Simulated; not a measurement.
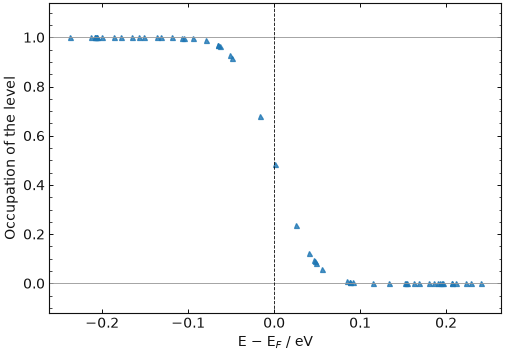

Occupations of the one-electron levels of the k mesh against their energy, from a run on PmC, space group F-43m, 2 atoms in the cell, with the program.

**Which smearing scheme was used (Fermi-Dirac, Gaussian, Methfessel-Paxton or cold), and about what width?**

Gaussian smearing with a width of 0.05 eV. The occupations stay between 0 and 1 and die off fast, as an error function; the slope at the Fermi level is 1/(√π × width).

Run time: the run behind this (2 atoms in its input) took 1.9 min (wall time) on 2 threads of Arm Neoverse V2, with a peak memory of 0.79 GiB. The host was shared, and the program was a development build.
